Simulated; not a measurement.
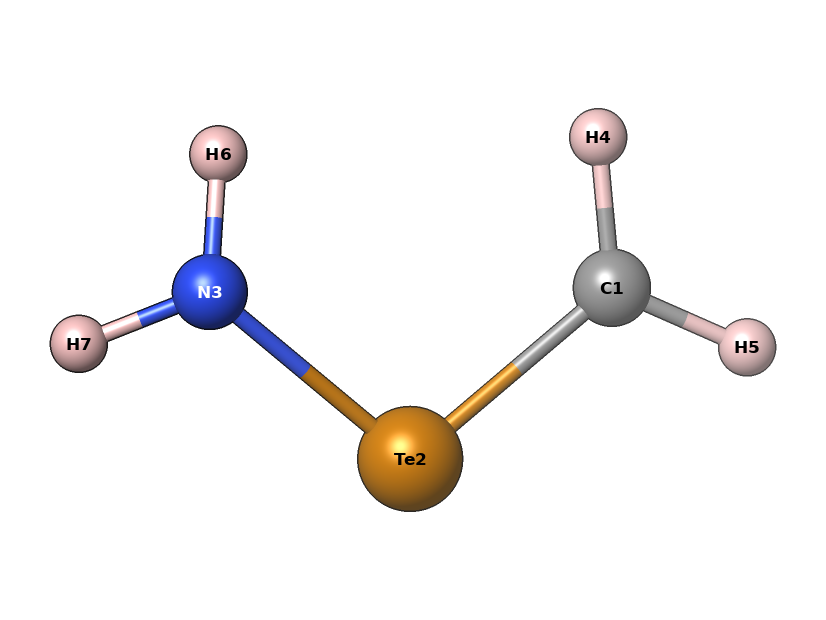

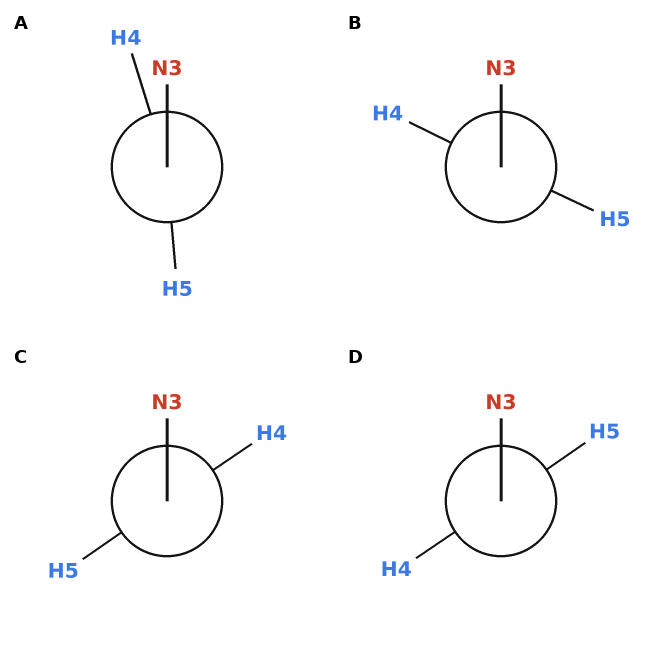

Distant atoms are faded towards the background colour. Bonds that would overlap in a projection are set slightly apart. Charge +1, singlet. Computed geometry: PBE0-D4/def2-TZVP optimisation. No frequency run is at hand to confirm it as a minimum.

Which Newman projection shows the view along Te2–C1, with Te2 in front?

A. The torsion angle N3–Te2–C1–H4 is −4°, synperiplanar (eclipsed).

Cost: the PBE0-D4/def2-TZVP relaxation behind this (7 atoms in its input) took 26 s of wall time on 2 threads of Arm Neoverse V1. The host was shared with other jobs. The program was a development build.
